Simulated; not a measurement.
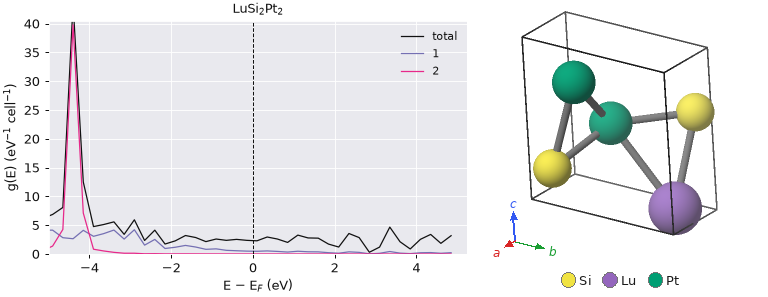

Density of states, beside the structure. Energies are counted from the Fermi level. The partial curves are projected on Löwdin-orthogonalised atomic shells.

Structure: LuSi2Pt2 (amorphous cell), 5 atoms in the cell.

DFT with PBE, PAW plane waves, no spin polarisation, 4×5×4 k mesh.

Question: The numbered curves are projections. Which is which? The candidates: Lu 4f, Pt 5d.

Answer: 1 is Pt 5d; 2 is Lu 4f.

Question: What is the density of states at the Fermi level?

Answer: It is a metal. The density of states at the Fermi level is about 2.3 per eV and cell (mean within 0.25 eV), or 0.47 per atom.

The atoms aren't at rest in this cell (largest force 2.6 eV/Å), so the relaxed material can differ. Spin-orbit coupling is left out, which matters for Pt and Lu.

Cost: the run behind this (5 atoms in its input) needed 24 s on 2 threads (processor not recorded). The program was a development build.
